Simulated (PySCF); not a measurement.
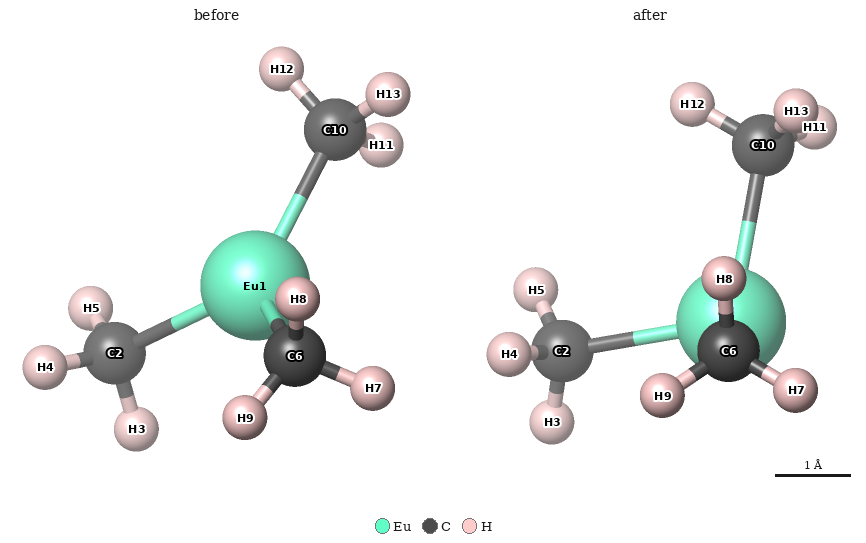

The structure of C₃H₉Eu before (left) and after (right) a relaxation, at one scale.

A ball-and-stick model, seen from a free direction.

The start is a saddle point found before, displaced along its imaginary mode.

These are results of RKS TPSS, Eu lcecp-1-SVP with ECP52, C def2-SVP, H def2-SVP; non-relativistic Hamiltonian with scalar-relativistic core potentials; density fitting (PySCF 2.14.0), not measurements.

Input
```
mol = gto.M(atom='''
Eu     0.00000    -0.00000    -0.03194
C      2.44419    -0.02156     0.11012
H      2.86552     0.38437    -0.85452
H      2.87224     0.64400     0.90882
H      2.91916    -1.02792     0.25000
C     -1.20342     2.12751     0.11012
H     -1.76563     2.28943    -0.85452
H     -1.99384     2.16543     0.90882
H     -0.56937     3.04202     0.25000
C     -1.24077    -2.10595     0.11012
H     -1.09989    -2.67380    -0.85452
H     -0.87839    -2.80943     0.90882
H     -2.34978    -2.01410     0.25000''',
    basis={'Eu': 'lcecp-1-SVP', 'C': 'def2-SVP', 'H': 'def2-SVP'},
    ecp={'Eu': 'lcecp-1-SVP'},
    charge=0, spin=0)
mf = dft.RKS(mol, xc='TPSS')
mf.grids.atom_grid = (50, 194)  # f atoms: at least (60, 302), unpruned
mf = mf.density_fit()  # Eu AutoAux, C def2-universal-JKFIT, H def2-universal-JKFIT
mf.conv_tol = 1e-08; mf.max_cycle = 55
mf.kernel(dm0)
# quasi-Newton relaxation in Cartesian coordinates to a largest gradient under 0.00045 Eh/bohr, steps kept in the point group
```

Launched with:
```bash
OMP_NUM_THREADS=2 python run.py
```

Describe what moved and what it gained.

Answer. Eu1 moves most after the best rigid fit: 0.85 Å. Largest moves by element: Eu 0.85 Å, H 0.57 Å, C 0.22 Å. Near-neighbour distances that change, for instance: Eu1–C10 2.448 → 2.419 Å, C10–H11 1.128 → 1.114 Å, C10–H12 1.124 → 1.113 Å. Bond angles that change, for instance: C2–Eu1–C6 119.7° → 106.2°, Eu1–C10–H11 108.7° → 114.7°, Eu1–C10–H13 116.0° → 111.9°. The energy falls by 0.165 eV in 15 geometry steps. The largest force component goes from 0.28 to 0.021 eV/Å.

Timing: the PySCF run behind this (13 atoms in its input) took 2.2 min (wall time) on 2 threads of Intel Xeon 6975P-C (Granite Rapids). The host was shared with other jobs.
